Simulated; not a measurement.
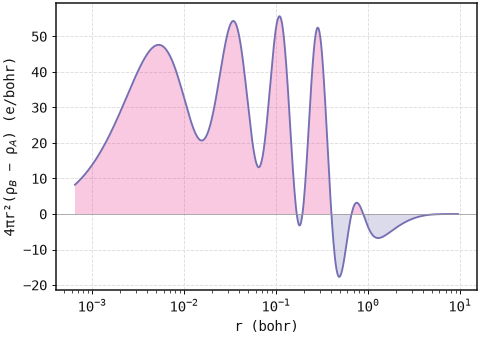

Two nuclei with the same 77 electrons, [Xe] 4f14 5d7 6s2 (5d3/2: 4, 5d5/2: 3), were computed: Ir; U¹⁵⁺. The calculation used the in-house radial solver at this level: Dirac Kohn-Sham, LDA (Slater exchange, Perdew-Wang correlation), spin-unpolarised, spherical densities, point nucleus.

The plot shows the radial density of run B less that of run A; on the logarithmic r axis, areas aren't charges.

Which run is A and which is B? Where does the charge move?

A is Ir; B is U¹⁵⁺. B holds 12 electrons more than A where the difference is positive (most at r = 0.11 bohr) and 12 electrons fewer where it is negative (most at r = 0.49 bohr), with no net change. The larger nuclear charge draws every shell in.

Two timed runs behind this needed 0.18 s of wall time each, on one thread (processor not recorded).
